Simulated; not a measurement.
**Run report: CF$_{2}$ (charge +1), geometry relaxation**

CF$_{2}$, charge +1, multiplicity 2, computed with B3LYP/def2-SVP, UKS.

The geometry comes from this level: PBE0-D4/def2-TZVP. Figures and captions count atoms from 1; the log counts them from 0 in places.

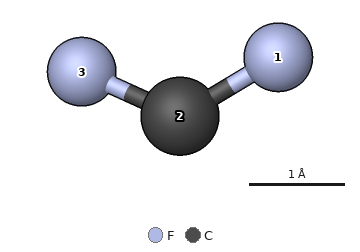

**Figure 1.** The structure as given in the input (ball-and-stick view, seen at a tilt; atoms are numbered from 1 in the order of the input). Bond lengths as drawn: C–F 1.21 Å.

Input:
```yaml
crystal:
  periodic: [false, false, false]
  atoms:
    - symbol: F
      position_ang: [0.379110, 0.972980, 0.316190]
    - symbol: C
      position_ang: [0.275710, -0.221360, 0.127270]
    - symbol: F
      position_ang: [-0.654830, -0.751620, -0.443470]
basis:
  gaussian: {orbitals: def2-SVP}
total_charge: 1
magnetization: {spin_polarized: true, initial_magnetization: 1}
hamiltonian: {xc: {name: B3LYP}}
relax: {}
```

Run on 1 thread of Intel Xeon (Sapphire Rapids), 64 GiB of memory available, shared host.

Launched with:
```bash
dft run job.yaml --threads 1 --pin off --max-ram 3480MiB --events-out events.jsonl --progress --plain --runs-dir runs
```

What the program printed:
```
The last accepted step is kept in runs//last_step.txt (removed where the run ends without a failure and the disk answers)
Functional definition: B3LYP
  name "B3LYP"
  parameter a0 = 0.2
  parameter ax = 0.72
  parameter ac = 0.81
  exchange = (1 - a0 - ax)*slater_x + ax*b88_x + a0*exact_x
  correlation = (1 - ac)*vwn_rpa_c + ac*lyp_c
447 factors; integrals over basis functions are off by at most 2.3e-4 eV
mean field evaluation 1: about -6445.6189 eV, gradient 4.7e1 eV
mean field evaluation 2: about -6430.4834 eV, gradient 8.5e1 eV
mean field evaluation 4: about -6451.8830 eV, gradient 8.6e-1 eV
mean field evaluation 8: about -6451.9139 eV, gradient 1.2e-2 eV
mean field evaluation 16: about -6451.9139 eV, gradient 1.0e-5 eV
mean field -6451.91388469 eV, -237.1034619981 hartree, gradient 9.9e-6 eV, S^2 0.752467; 0 other end points of the search recorded, 0 dependent functions left out
the calculation of the forces begins
reference -6451.91399449 eV, -237.1034660331 hartree; 12, 11 occupied and 30, 31 virtual orbitals, 447 factors
relax step   1: F+E_penalty+E_count = -6451.91388469 eV  Δ(F+E_penalty+E_count) = +0.000e0 eV  max|allowed force component| = 3.593e-1 eV/Å  Δτ_max = 0.0000 Å  (28 SCF iters, accepted)
these checks for a lower state are left out or cut short: starts, cluster_reference, orbital_swaps, neighbouring_geometries, increment
447 factors; integrals over basis functions are off by at most 2.4e-4 eV
mean field -6451.91547253 eV, -237.1035203501 hartree, gradient 2.4e-5 eV, S^2 0.752496; 0 other end points of the search recorded, 0 dependent functions left out
the calculation of the forces begins
reference -6451.91558232 eV, -237.1035243849 hartree; 12, 11 occupied and 30, 31 virtual orbitals, 447 factors
relax step   2: F+E_penalty+E_count = -6451.91547253 eV  Δ(F+E_penalty+E_count) = -1.588e-3 eV  max|allowed force component| = 9.459e-2 eV/Å  Δτ_max = 0.0032 Å  (24 SCF iters, accepted)
these checks for a lower state are left out or cut short: starts, cluster_reference, orbital_swaps, neighbouring_geometries, increment
447 factors; integrals over basis functions are off by at most 2.4e-4 eV
mean field -6451.91559211 eV, -237.1035247445 hartree, gradient 2.0e-5 eV, S^2 0.752507; 0 other end points of the search recorded, 0 dependent functions left out
the calculation of the forces begins
reference -6451.91570190 eV, -237.1035287792 hartree; 12, 11 occupied and 30, 31 virtual orbitals, 447 factors
relax step   3: F+E_penalty+E_count = -6451.91559211 eV  Δ(F+E_penalty+E_count) = -1.196e-4 eV  max|allowed force component| = 2.819e-3 eV/Å  Δτ_max = 0.0011 Å  (24 SCF iters, accepted)
447 factors; integrals over basis functions are off by at most 2.4e-4 eV
mean field evaluation 32: about -6451.8883 eV, gradient 9.0e-2 eV
```

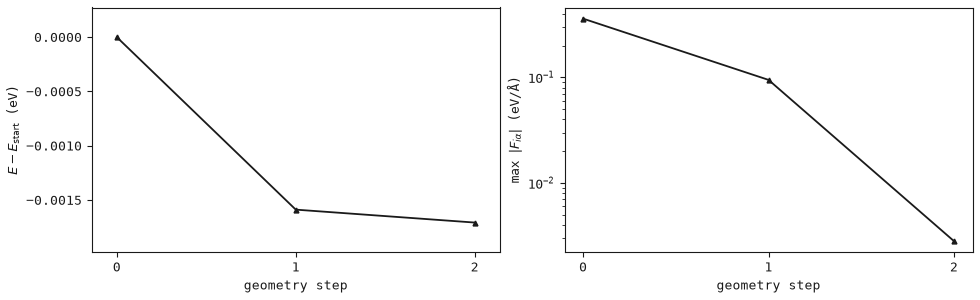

**Figure 2.** Progress of the relaxation, step by step (the first geometry is step 0 here and step 1 in the log). The largest moves after the best rigid fit, 0.004 Å, are those of F1 and F3. By element the largest moves are F 0.004 Å, C 0.001 Å. Distances before and after: C2–F3 1.214 → 1.218 Å. The energy falls by 0.002 eV in 2 geometry steps. Largest force component: 0.36 eV/Å at the start, 0.0028 eV/Å at the end. (Atoms are counted from 1 in the order of the input.)

```
mean field -6451.91559211 eV, -237.1035247445 hartree, gradient 2.0e-5 eV, S^2 0.752507; 1 other end points of the search recorded, 0 dependent functions left out
the calculation of the forces begins
reference -6451.91570190 eV, -237.1035287792 hartree; 12, 11 occupied and 30, 31 virtual orbitals, 447 factors
Total energy: -6451.91570190 eV, -237.1035287792 hartree
Atom 0 at     0.380648     0.976741     0.317452 Å, force    -0.001225     0.001438    -0.000515 eV/Å
Atom 1 at     0.276677    -0.222137     0.127717 Å, force     0.002819    -0.002263     0.001301 eV/Å
Atom 2 at    -0.657335    -0.754604    -0.445179 Å, force    -0.001593     0.000825    -0.000786 eV/Å
Dipole moment:     0.158095    -0.126928     0.072979 e Å
```

Trajectory as extended XYZ (Å, eV, eV/Å), 3 frames, from step=1 to step=3:
```
3
Properties=species:S:1:pos:R:3:forces:R:3 step=1 energy=-6451.91388
F     0.3791    0.9730    0.3162    0.0479   0.3593   0.0661
C     0.2757   -0.2214    0.1273    0.2262  -0.1816   0.1044
F    -0.6548   -0.7516   -0.4435   -0.2741  -0.1777  -0.1705
3
Properties=species:S:1:pos:R:3:forces:R:3 step=2 energy=-6451.91547
F     0.3803    0.9758    0.3171    0.0109   0.0946   0.0164
C     0.2764   -0.2219    0.1276    0.0619  -0.0497   0.0286
F    -0.6567   -0.7539   -0.4447   -0.0728  -0.0449  -0.0450
3
Properties=species:S:1:pos:R:3:forces:R:3 step=3 energy=-6451.91559
F     0.3806    0.9767    0.3175   -0.0012   0.0014  -0.0005
C     0.2767   -0.2221    0.1277    0.0028  -0.0023   0.0013
F    -0.6573   -0.7546   -0.4452   -0.0016   0.0008  -0.0008
```

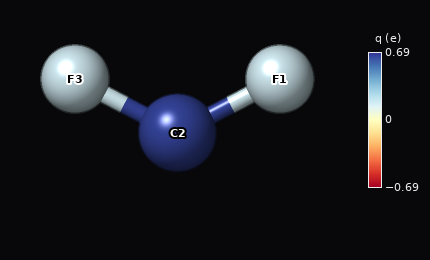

**Figure 3.** Mulliken charges, as the colour of each atom (ball-and-stick view, seen on its broad side; atoms are numbered from 1 in the order of the input). By element: F +0.17 and C +0.66 e.

Summary:

- outcome: converged
- total energy: −237.103529 hartree
- basis functions: 42
- largest force: 0.004 eV/Å
- ⟨S²⟩: 0.753
- SCF solution under orbital rotations: stable
- wall time: 2.4 s
- peak memory: 0.12 GiB
